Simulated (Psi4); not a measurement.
**SnSiH6 (SMILES [SiH3][SnH3]) at wB97X-V/def2-SVPD (core potential)**

What is the vertical ionisation energy of SnSiH6 at wB97X-V/def2-SVPD (core potential)? 

The calculation is run with Psi4 1.11.

1 further run of the same task is left out (set aside as unsound or not needed).

## Step 1: The structure to begin with

The species is SnSiH6 (8 atoms), meant as a singlet with charge 0. As SMILES, `[SiH3][SnH3]`. The coordinates come from a PBE0-D4/def2-TZVP relaxation.

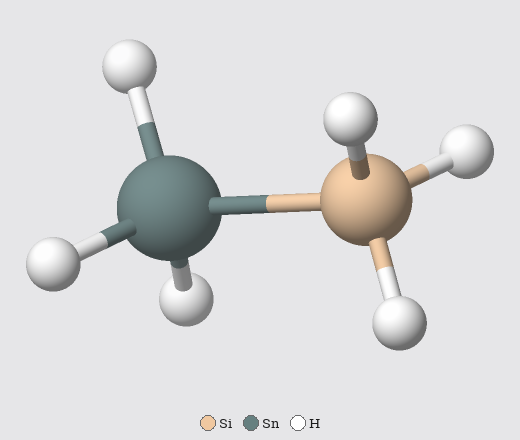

Viewed from a chosen angle; silicon light orange, tin teal, hydrogen white.

## Step 2: A single-point energy at wB97X-V/def2-SVPD (core potential)

input.json reads:

```json
{
  "schema_name": "qcschema_input",
  "schema_version": 1,
  "molecule": {
    "schema_name": "qcschema_molecule",
    "schema_version": 2,
    "symbols": ["Si", "Sn", "H", "H", "H", "H", "H", "H"],
    "geometry": [-1.17522068, 0.22922378, -2.17715347, 1.15594547, -0.24453056, 2.0361799, -3.91248897, 0.67123072, -1.72437509, -0.87872265, -2.10137545, -3.7176582, -0.13530439, 2.40448752, -3.61939245, 0.85113265, 2.42999882, 3.81592396, 4.3013946, -0.77611052, 1.55052029, -0.03250329, -2.72044973, 3.73031937],
    "molecular_charge": 0,
    "molecular_multiplicity": 1,
    "fix_symmetry": "c1",
    "fix_com": true,
    "fix_orientation": true
  },
  "driver": "energy",
  "model": {
    "method": "wb97x-v",
    "basis": "def2-SVPD"
  },
  "keywords": {
    "reference": "rks",
    "puream": true,
    "e_convergence": 1e-09,
    "d_convergence": 1e-08,
    "scf_type": "pk",
    "dft_radial_points": 99,
    "dft_spherical_points": 590
  }
}
```

Launch:

```sh
$ psi4 --qcschema input.json -n 1 --memory 1600MB
```

stdout:

```text
[...]
    !!!  WARNING: ECP capability is in beta. Please check occupations closely.  !!!
[...]
  Running in c1 symmetry.
[...]
  Nuclear repulsion =  118.040184994604701
[...]
  Multiplicity = 1
[...]
  Nalpha       = 21
  Nbeta        = 21
[...]
    Number of basis functions: 104
[...]
   @RKS iter   1:  -507.09231234441586   -1.41421e+00   3.96570e-03 ADIIS/DIIS
[...]
   @RKS iter  10:  -507.20672656797097   -1.27898e-11   3.40549e-09 DIIS
[...]
    Orbital Energies [Eh]
    ---------------------
    Doubly Occupied:
       1A    -66.139019     2A     -5.399389     3A     -5.206438
       4A     -3.753021     5A     -3.752439     6A     -3.752438
       7A     -3.553320     8A     -3.553067     9A     -3.553067
      10A     -1.138770    11A     -1.138769    12A     -1.136814
      13A     -1.133690    14A     -1.133690    15A     -0.683155
      16A     -0.613706    17A     -0.462234    18A     -0.462217
      19A     -0.419098    20A     -0.419086    21A     -0.375405
[...]
  @RKS Final Energy:  -507.20672656797097
   => Energetics <=
    Nuclear Repulsion Energy =            118.0401849946047008
    One-Electron Energy =               -1015.8881198211513492
    Two-Electron Energy =                 419.6111603036220004
    DFT Exchange-Correlation Energy =     -29.1345658763981952
    Empirical Dispersion Energy =           0.0000000000000000
    VV10 Nonlocal Energy =                  0.1646138313518507
    Total Energy =                       -507.2067265679709749
[...]
 Multipole Moments:
 ------------------------------------------------------------------------------------
     Multipole            Electronic (a.u.)      Nuclear  (a.u.)        Total (a.u.)
 ------------------------------------------------------------------------------------
 L = 1.  Multiply by 2.5417464519 to convert [e a0] to [Debye]
 Dipole X            :         -9.2315865            9.1712188           -0.0603677
 Dipole Y            :          2.2743669           -2.2627580            0.0116088
 Dipole Z            :        -14.4608235           14.3511471           -0.1096764
 Magnitude           :                                                    0.1257296
[...]
```

The result, in JSON:

```text
{
 "driver": "energy",
 "model": {
  "method": "wb97x-v",
  "basis": "def2-SVPD"
 },
 "success": true,
 "return_result": -507.206726567971,
 "properties": {
  "calcinfo_nbasis": 104,
  "calcinfo_nmo": 104,
  "calcinfo_nalpha": 21,
  "calcinfo_nbeta": 21,
  "calcinfo_natom": 8,
  "nuclear_repulsion_energy": 118.0401849946047,
  "return_energy": -507.206726567971,
  "scf_one_electron_energy": -1015.8881198211513,
  "scf_two_electron_energy": 419.611160303622,
  "scf_vv10_energy": 0.16461383135185068,
  "scf_xc_energy": -29.134565876398195,
  "scf_dipole_moment": [-0.06036769998110003, 0.011608824003753515, -0.1096764079885677],
  "scf_total_energy": -507.206726567971,
  "scf_iterations": 10
 }
}
```

Wall time 79 s (1 thread of Intel Xeon 6975P-C (Granite Rapids), shared host); peak memory 0.82 GiB.

## Step 3: The doublet cation at the same level

calc.dat reads:

```
memory 1600 mb

molecule m {
  1 2
  Si    -0.621900     0.121300    -1.152100
  Sn     0.611700    -0.129400     1.077500
  H     -2.070400     0.355200    -0.912500
  H     -0.465000    -1.112000    -1.967300
  H     -0.071600     1.272400    -1.915300
  H      0.450400     1.285900     2.019300
  H      2.276200    -0.410700     0.820500
  H     -0.017200    -1.439600     1.974000
  symmetry c1
  no_reorient
  no_com
}

set {
  reference uks
  puream true
  e_convergence 1e-09
  d_convergence 1e-08
  scf_type pk
  dft_radial_points 99
  dft_spherical_points 590
  maxiter 200
}

e_tot, wfn = energy("wb97x-v/def2-SVPD", return_wfn=True)
```

Launch:

```sh
$ psi4 calc.dat calc.out -n 1
```

calc.out:

```text
[...]
    !!!  WARNING: ECP capability is in beta. Please check occupations closely.  !!!
[...]
  Running in c1 symmetry.
[...]
  Nuclear repulsion =  118.040184962240801
[...]
  Multiplicity = 2
[...]
  Nalpha       = 21
  Nbeta        = 20
[...]
    Number of basis functions: 104
[...]
   @UKS iter   1:  -506.76412099820271   -1.08614e+00   3.11179e-03 ADIIS/DIIS
[...]
   @UKS iter  15:  -506.83378063436578   -6.19593e-12   3.49345e-09 DIIS
[...]
   @S^2 Observed:                7.534281548E-01
[...]
    Orbital Energies [Eh]
    ---------------------
    Alpha Occupied:
       1A    -66.383621     2A     -5.644446     3A     -5.444277
       4A     -4.004092     5A     -3.994756     6A     -3.994756
       7A     -3.799437     8A     -3.786550     9A     -3.786547
      10A     -1.382899    11A     -1.377534    12A     -1.377531
      13A     -1.366553    14A     -1.366552    15A     -0.924783
      16A     -0.834396    17A     -0.678283    18A     -0.678267
      19A     -0.629804    20A     -0.628296    21A     -0.628266
    Alpha Virtual:
      22A     -0.132715    23A     -0.127715    24A     -0.127710
      25A     -0.103972    26A     -0.074236    27A     -0.074235
[...]
  @UKS Final Energy:  -506.83378063436578
   => Energetics <=
    Nuclear Repulsion Energy =            118.0401849622408008
    One-Electron Energy =               -1006.0913277823065073
    Two-Electron Energy =                 410.0584166747233894
    DFT Exchange-Correlation Energy =     -29.0033105362123820
    Empirical Dispersion Energy =           0.0000000000000000
    VV10 Nonlocal Energy =                  0.1622560471889246
    Total Energy =                       -506.8337806343657803
[...]
 Multipole Moments:
 ------------------------------------------------------------------------------------
     Multipole            Electronic (a.u.)      Nuclear  (a.u.)        Total (a.u.)
 ------------------------------------------------------------------------------------
 L = 1.  Multiply by 2.5417464519 to convert [e a0] to [Debye]
 Dipole X            :         -9.1097971            9.1712188            0.0614217
 Dipole Y            :          2.2405515           -2.2627581           -0.0222066
 Dipole Z            :        -14.2933802           14.3511471            0.0577670
 Magnitude           :                                                    0.0871939
[...]
```

It took 2 min on 1 thread of Intel Xeon 6975P-C (Granite Rapids), shared host; peak memory 0.82 GiB.

## Step 4: Outcome

At wB97X-V/def2-SVPD (core potential):

| quantity | value |
| --- | --- |
| singlet SnSiH6: total energy | -507.20673 Eh |
| singlet SnSiH6: dipole moment | 0.32 D |
| singlet SnSiH6: HOMO energy | -10.22 eV |
| singlet SnSiH6: LUMO energy | 1.40 eV |
| singlet SnSiH6: HOMO–LUMO gap | 11.61 eV |
| doublet cation: total energy | -506.83378 Eh |
| doublet cation: HOMO energy (highest over α and β) | -16.80 eV |
| doublet cation: LUMO energy (lowest over α and β) | -10.11 eV |
| doublet cation: ⟨S²⟩ | 0.753 |
| vertical ionisation energy (to the doublet cation) | 10.148 eV |

**Reading.** The vertical ionisation energy comes to 10.15 eV (979 kJ/mol). −ε(HOMO) before ionisation, 10.22 eV, is 0.07 eV above this ionisation energy.
